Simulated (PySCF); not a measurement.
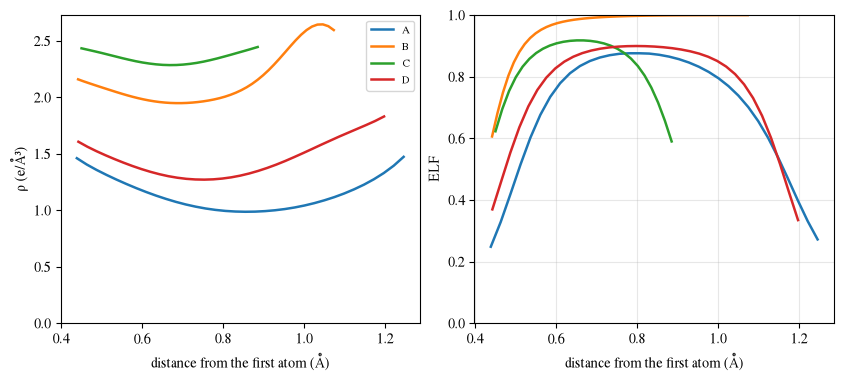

C5H5Br2Cl. Total electron density and electron localisation function along straight lines between neighbouring atoms. The curves leave out the atomic cores.

Geometry: GFN2-xTB.

Level of theory: CAM-B3LYP/def2-SVPD, SCF density, gas phase (PySCF).

Input

```
{"job": {"kind": "uv", "xc": "CAM-B3LYP", "basis": "def2-SVPD", "nstates": 8, "ntriplets": 3}, "charge": 0, "multiplicity": 1}
Cl     1.889499    -1.881844     1.553778
C      1.701685    -0.498586     0.460018
Br     2.678245    -0.832077    -1.245594
C      0.288772    -0.230930     0.156717
C     -0.883455    -0.846665     0.338047
C     -1.689306     0.254302    -0.295839
C     -0.325939     0.939063    -0.559543
Br    -0.068705     2.670414     0.307526
H      2.207669     0.365691     0.897098
H     -1.172479    -1.784465     0.772005
H     -2.337645     0.797445     0.389380
H     -2.249681    -0.018710    -1.188462
H     -0.043049     1.066848    -1.602857
```

Run with:

```sh
OMP_NUM_THREADS=1 python probes_run.py task.json out
```

Q: Which curve belongs to which contact (C–Br, C–C, C–Cl and C–H)? The first atom named is at distance zero.

A: Curve A: C–Br (1.95 Å): ρ is about 1 e/Å³ halfway; the ELF peaks at about 0.90 between the atoms (localised, covalent bonding). Curve B: C–H (1.07 Å): ρ at the midpoint is about 2 e/Å³; the ELF climbs to about 1 towards the hydrogen, as it does in any bond to H (an ordinary covalent bond to hydrogen). Curve C: C–C (1.34 Å): ρ is about 2.3 e/Å³ halfway; the ELF peaks at about 0.90 between the atoms (a multiple bond). Curve D: C–Cl (1.77 Å): ρ is about 1.3 e/Å³ halfway; the ELF peaks at about 0.90 between the atoms (localised, covalent bonding).

Cost: the TDDFT CAM-B3LYP/def2-SVPD run behind this (13 atoms in its input) took 95 s of wall time on one thread of Arm Neoverse V1, with a peak memory of 1.2 GiB. The host was shared with other jobs.
